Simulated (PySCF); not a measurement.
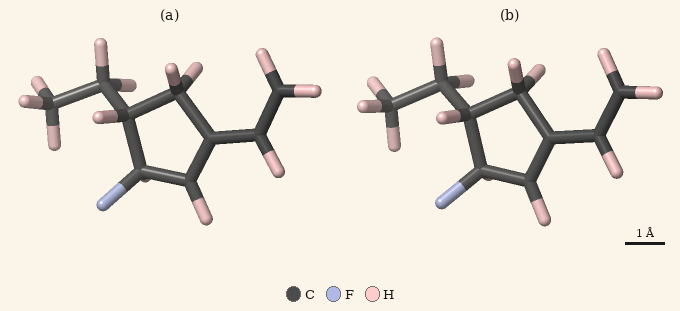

The structure of C$_{9}$H$_{13}$F before (left) and after (right) a relaxation, at one scale.

A stick model, seen at a tilt.

The start comes from GFN2-xTB. Its atoms were then displaced at random by about 0.01 Å.

All numbers below come from PBE0-D3(BJ)/def2-SVP geometry optimisation, gas phase (PySCF). 

Q: What changed between the two?

A: Over 8 geometry steps the energy falls by 21.7 kJ/mol. An H atom moves most after the best rigid fit: 0.18 Å. By element the largest moves are H 0.18 Å, F 0.12 Å, C 0.09 Å. Near-neighbour distances that change, for instance: C–H 1.058 → 1.102 Å, C–C 1.459 → 1.493 Å, C–H 1.078 → 1.100 Å, C–C 1.529 → 1.507 Å. Among the angles between lasting bonds that change: H–C–H 109.7° → 106.5°, C–C–H 122.4° → 125.5°, C–C–H 109.0° → 111.7°.

Cost: the PBE0-D3(BJ)/def2-SVP geometry optimisation behind this (23 atoms in its input) took 4.2 min on one thread of Intel Xeon Platinum 8259CL, with a peak memory of 0.91 GiB. The host was shared with other jobs, which can slow a run.
